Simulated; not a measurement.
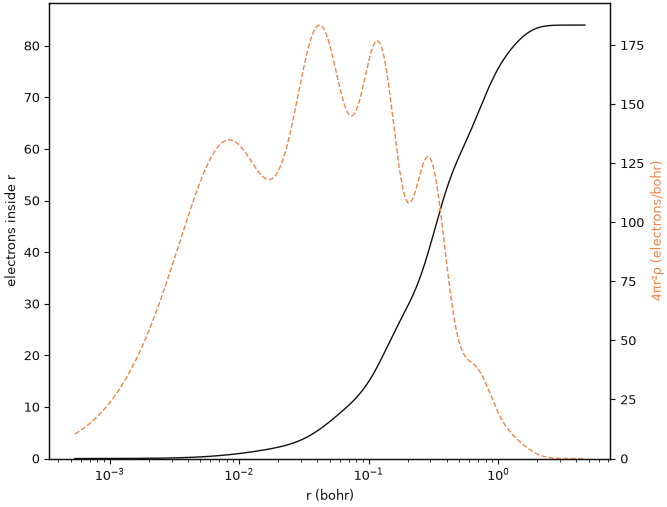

The neptunium ion Np⁹⁺ in the configuration [Xe] 4f14 5d10 5f1 6s2 6p3. All numbers are computed, not measured: scalar-relativistic Kohn-Sham, B86b exchange with PBE correlation, spin-unpolarised, spherical densities, point nucleus (the in-house radial solver).

The plot shows the number of electrons inside radius r (solid) and the radial density 4πr²ρ (dashed).

> Read the plot.

The count levels off at 84 electrons. Half of them lie within 0.304 bohr, 90 % within 1.00 bohr and 99 % within 1.89 bohr. The radial density has minima at 0.0169, 0.0737 and 0.205 bohr, where the count stands at 1.8, 10.9 and 30.1; these part the shells that the density resolves.

Timing: the run behind this needed 0.17 s on one thread (processor not recorded).
